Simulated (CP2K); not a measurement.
# C2H6BN (SMILES B/C=C/N) at MNDO

Aim: the vertical ionisation energy of C2H6BN at MNDO, from 2 runs. 

The calculation is run with CP2K 2026.2.

2 further runs of the same task are left out: 2 set aside as unsound or not needed.

### 1 Starting point

C2H6BN: 10 atoms, total charge 0, spin state singlet. As SMILES, `B/C=C/N`. The coordinates come from a GFN2-xTB relaxation. This is one conformer, not always the lowest.

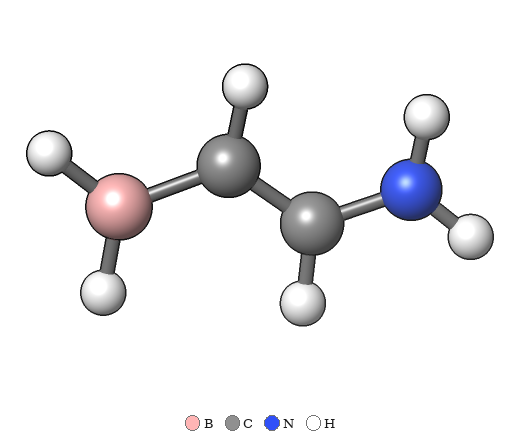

The structure, seen from a chosen angle (boron pink, carbon grey, nitrogen blue, hydrogen white).

### 2 Energy and gradient at MNDO

The input, run.inp:

```
&GLOBAL
    PROJECT_NAME run
    RUN_TYPE ENERGY_FORCE
    PRINT_LEVEL MEDIUM
&END

&FORCE_EVAL
    METHOD QUICKSTEP
    &DFT
        CHARGE 0
        MULTIPLICITY 1
        &QS
            METHOD MNDO
            EPS_DEFAULT 1.0E-10
            &SE
                &COULOMB
                    CUTOFF [angstrom] 50
                    RC_RANGE [angstrom] 0
                &END
                &EXCHANGE
                    CUTOFF [angstrom] 50
                    RC_RANGE [angstrom] 0
                &END
            &END
        &END
        &POISSON
            PERIODIC NONE
            POISSON_SOLVER ANALYTIC
        &END
        &SCF
            SCF_GUESS ATOMIC
            EPS_SCF 1.0E-06
            MAX_SCF 100
            ADDED_MOS 8
            &DIAGONALIZATION
                ALGORITHM STANDARD
            &END
            &MIXING
                METHOD DIRECT_P_MIXING
                ALPHA 0.4
            &END
        &END
        &PRINT
            &MOMENTS
                PERIODIC F
                REFERENCE COM
                MAX_MOMENT 1
            &END
            &MO ON
                ENERGIES T
                OCCUPATION_NUMBERS T
                NDIGITS 6
                &EACH
                    QS_SCF 0
                &END
                ADD_LAST NUMERIC
            &END
            &HIRSHFELD OFF
            &END
        &END
    &END
    &SUBSYS
        &CELL
            ABC [angstrom] 20.7 19.6 18.1
            PERIODIC NONE
        &END
        &COORD
            SCALED T
            B    0.42526159   0.54286939   0.47632403
            C    0.49582923   0.52360459   0.48250138
            C    0.51693986   0.46826786   0.51995829
            N    0.57949976   0.44885102   0.52632017
            H    0.40951763   0.59151888   0.44320083
            H    0.38576014   0.50897347   0.50489862
            H    0.53326643   0.55423265   0.45653674
            H    0.48297657   0.43494592   0.54758591
            H    0.61423986   0.47781633   0.50348591
            H    0.59269203   0.40848112   0.55679917
        &END
    &END
    &PRINT
        &FORCES ON
        &END
    &END
&END
```

Started as:

```console
$ OMP_NUM_THREADS=1 cp2k.psmp -i run.inp -o run.out
```

Log:

```text
CP2K| version string:                                       CP2K version 2026.2
[...]
 GLOBAL| Method name                                                        CP2K
[...]
 GLOBAL| Run type                                                   ENERGY_FORCE
[...]
                             - Atoms:                                         10
[...]
                             - Spherical basis functions:                     22
[...]
 Number of electrons:                                                         22
[...]
     1 P_Mix/Diag. 0.40E+00    0.0     0.62032489       -15.5180827339 -1.55E+01
[...]
    14 DIIS/Diag.  0.12E-06    0.0     0.00000021       -22.7042810869 -9.61E-12
  *** SCF run converged in    14 steps ***
  Core-core repulsion energy [eV]:                           1294.93988511736848
  Core Hamiltonian energy [eV]:                              -951.66111279580639
  Two-electron integral energy [eV]:                        -1922.18736032915922
  Electronic energy [eV]:                                   -1912.75479296038588
  Total energy [eV]:                                         -617.81490784301764
  Atomic reference energy [eV]:                               618.48279152298278
  Heat of formation [kcal/mol]:                                15.40176476825888
[...]
 SE_DIPOLE| Moment [Debye]         -2.82903689       2.11784566      -1.32130330
 SE_DIPOLE| Derivative [a.u.]       0.00000000       0.00000000       0.00000000
 ENERGY| Total FORCE_EVAL ( QS ) energy [hartree]            -22.704281086908800
 FORCES| Atomic forces [hartree/bohr]
 FORCES|   Atom     x               y               z               |f|
 FORCES|      1  1.82911897E-02 -1.87854532E-03 -6.04654675E-04   1.83973411E-02
 FORCES|      2 -2.63435418E-02  2.09074299E-02 -1.11784969E-02   3.54409595E-02
 FORCES|      3 -1.47572156E-02 -1.14440553E-02  9.60518203E-03   2.10000318E-02
 FORCES|      4  3.24083202E-02 -5.10750774E-03 -1.35641205E-03   3.28363474E-02
 FORCES|      5  7.11789118E-04 -7.21289273E-03  4.71383148E-03   8.64596279E-03
 FORCES|      6  2.65123305E-03  6.33442163E-03 -4.43242106E-03   8.17314447E-03
 FORCES|      7 -2.61154736E-03  1.16498715E-02 -7.49883106E-03   1.40986578E-02
 FORCES|      8 -9.96223116E-03 -1.15993316E-02  8.71014760E-03   1.75970797E-02
 FORCES|      9 -4.04221459E-04 -1.00277411E-02  7.19325674E-03   1.23475475E-02
 FORCES|     10  1.62252980E-05  8.37835069E-03 -5.15160214E-03   9.83544753E-03
 FORCES| Sum    -8.32667268E-16  6.93889390E-17  3.74700271E-16
 FORCES| Total atomic force                                       9.15723702E-16
[...]
```

It took 0.26 s on 1 thread of Arm Neoverse V1, shared host.

### 3 The doublet cation, same level

The input, gas.inp:

```
&GLOBAL
    PROJECT gas
    RUN_TYPE ENERGY_FORCE
    PRINT_LEVEL MEDIUM
&END GLOBAL

&FORCE_EVAL
    METHOD QUICKSTEP
    &DFT
        CHARGE 1
        MULTIPLICITY 2
        UKS T
        &QS
            METHOD MNDO
            EPS_DEFAULT 1.0E-10
            &SE
                &COULOMB
                    CUTOFF [angstrom] 50
                    RC_RANGE [angstrom] 0
                &END COULOMB
                &EXCHANGE
                    CUTOFF [angstrom] 50
                    RC_RANGE [angstrom] 0
                &END EXCHANGE
            &END SE
        &END QS
        &POISSON
            PERIODIC NONE
            POISSON_SOLVER ANALYTIC
        &END POISSON
        &SCF
            SCF_GUESS ATOMIC
            EPS_SCF 1.0E-06
            MAX_SCF 40
            &OT ON
                MINIMIZER CG
                PRECONDITIONER FULL_ALL
            &END OT
            &OUTER_SCF
                EPS_SCF 1.0E-06
                MAX_SCF 8
            &END OUTER_SCF
        &END SCF
        &PRINT
            &MOMENTS
                PERIODIC F
                REFERENCE COM
                MAX_MOMENT 1
            &END MOMENTS
            &MO_CUBES
                NLUMO 1
                NHOMO -1
                WRITE_CUBE F
            &END MO_CUBES
            &HIRSHFELD OFF
            &END HIRSHFELD
        &END PRINT
    &END DFT
    &SUBSYS
        &CELL
            ABC [angstrom] 20.7 19.6 18.1
            PERIODIC NONE
        &END CELL
        &COORD
            SCALED T
            B    0.42526159   0.54286939   0.47632403
            C    0.49582923   0.52360459   0.48250138
            C    0.51693986   0.46826786   0.51995829
            N    0.57949976   0.44885102   0.52632017
            H    0.40951763   0.59151888   0.44320083
            H    0.38576014   0.50897347   0.50489862
            H    0.53326643   0.55423265   0.45653674
            H    0.48297657   0.43494592   0.54758591
            H    0.61423986   0.47781633   0.50348591
            H    0.59269203   0.40848112   0.55679917
        &END COORD
    &END SUBSYS
    &PRINT
        &FORCES ON
        &END FORCES
    &END PRINT
&END FORCE_EVAL
```

Started as:

```console
$ OMP_NUM_THREADS=1 cp2k.psmp gas.inp > gas.out
```

Log:

```text
CP2K| version string:                                       CP2K version 2026.2
[...]
 GLOBAL| Method name                                                        CP2K
[...]
 GLOBAL| Run type                                                   ENERGY_FORCE
[...]
                             - Atoms:                                         10
[...]
                             - Spherical basis functions:                     22
[...]
 Number of electrons:                                                         11
[...]
     1 OT CG       0.15E+00    0.0     0.21138706       -17.0344804483 -1.70E+01
[...]
    11 OT CG       0.11E+01    0.0     0.00000073       -22.3931575743 -7.41E-10
  *** SCF run converged in    11 steps ***
  Core-core repulsion energy [eV]:                           1294.93988511736848
  Core Hamiltonian energy [eV]:                              -918.21821993645256
  Two-electron integral energy [eV]:                        -1972.14094339024905
  Electronic energy [eV]:                                   -1904.28869163157742
  Total energy [eV]:                                         -609.34880651420872
  Atomic reference energy [eV]:                               618.48279152298278
  Heat of formation [kcal/mol]:                               210.63471487923076
[...]
 SE_DIPOLE| Moment [Debye]         -3.71031519       2.12180265      -1.19251154
 SE_DIPOLE| Derivative [a.u.]       0.00000000       0.00000000       0.00000000
 *** WARNING in qs_scf_post_se.F:140 :: Printing of MO cube files not ***
 *** implemented for Semi-Empirical method.                           ***
 ENERGY| Total FORCE_EVAL ( QS ) energy [hartree]            -22.393157574423441
 FORCES| Atomic forces [hartree/bohr]
 FORCES|   Atom     x               y               z               |f|
 FORCES|      1 -4.01571006E-02  1.49941248E-02 -5.97569689E-03   4.32796194E-02
 FORCES|      2 -2.00471472E-03  5.90427757E-02 -3.91172849E-02   7.08535830E-02
 FORCES|      3  4.91902365E-02 -7.94504093E-02  4.65903465E-02   1.04416030E-01
 FORCES|      4 -1.82962384E-02  1.64535356E-02 -5.10574558E-03   2.51304558E-02
 FORCES|      5  5.16625318E-03 -6.67157815E-03  3.87470855E-03   9.28512215E-03
 FORCES|      6  6.67612629E-03  3.79201726E-03 -3.17145961E-03   8.30711822E-03
 FORCES|      7  7.09168126E-05  1.41676514E-02 -9.51126910E-03   1.70643375E-02
 FORCES|      8 -1.33968917E-02 -1.36765621E-02  1.04599348E-02   2.18159412E-02
 FORCES|      9  9.15101130E-03 -4.90015220E-03  1.21961562E-03   1.04517923E-02
 FORCES|     10  3.60040129E-03 -3.75140305E-03  7.36850529E-04   5.25155815E-03
 FORCES| Sum     6.38378239E-16  8.88178420E-16 -1.38777878E-17
 FORCES| Total atomic force                                       1.09388312E-15
[...]
```

It took 1.3 s on 1 thread of Arm Neoverse V1, shared host.

### 4 Outcome

Level: MNDO.

```
                                                 quantity           value
                             singlet C2H6BN: total energy    -22.70428 Eh
                            singlet C2H6BN: dipole moment          3.77 D
                              singlet C2H6BN: HOMO energy        -8.98 eV
                              singlet C2H6BN: LUMO energy         0.49 eV
                            singlet C2H6BN: HOMO–LUMO gap         9.47 eV
singlet C2H6BN: heat of formation at this unrelaxed shape   15.4 kcal/mol
                 singlet C2H6BN: largest force on an atom      1.822 eV/Å
                             doublet cation: total energy    -22.39316 Eh
doublet cation: heat of formation at this unrelaxed shape  210.6 kcal/mol
                 doublet cation: largest force on an atom      5.369 eV/Å
       vertical ionisation energy (to the doublet cation)        8.466 eV
```

**Reading.** The vertical ionisation energy comes to 8.47 eV (195 kcal/mol). The largest force (singlet C2H6BN) is 1.82 eV/Å: the shape isn't a stationary point for this species at this level.
